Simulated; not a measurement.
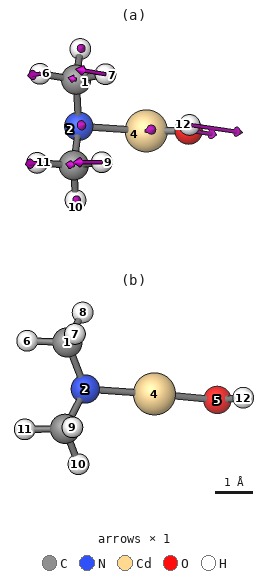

The structure of C2H7CdNO (coarse preliminary run) before (top) and after (bottom) a relaxation, at one scale. The purple arrows give the displacements, at their true length.

The picture is a ball-and-stick view, seen at a tilt.

The start comes from a force field.

All numbers below come from RKS PBE-D4/def2-SVP. (force threshold 0.03 eV/Å; at most 200 steps)

Question: What changed between the two?

Answer: The largest move after the best rigid fit is that of an H atom, 1.91 Å. By element the largest moves are H 1.91 Å, O 1.16 Å, Cd 0.66 Å, N 0.43 Å, C 0.31 Å. Among the contacts that change: Cd–O 1.281 → 1.982 Å, C–H 1.174 → 1.110 Å, Cd–N 2.065 → 2.020 Å, C–H 1.084 → 1.123 Å. Among the angles between lasting bonds that change: N–Cd–O 130.6° → 170.2°, C–N–Cd 107.7° → 118.7°, C–N–Cd 108.6° → 118.8°. The energy falls by 19.379 eV in 14 accepted moves (15 points after the start). Largest force component: 63 eV/Å at the start, 0.0073 eV/Å at the end. The line search rejected the trial step at point 11 of the run, counted from 0. Cost: 24 s on 4 threads of Arm Neoverse V2, on a shared host.
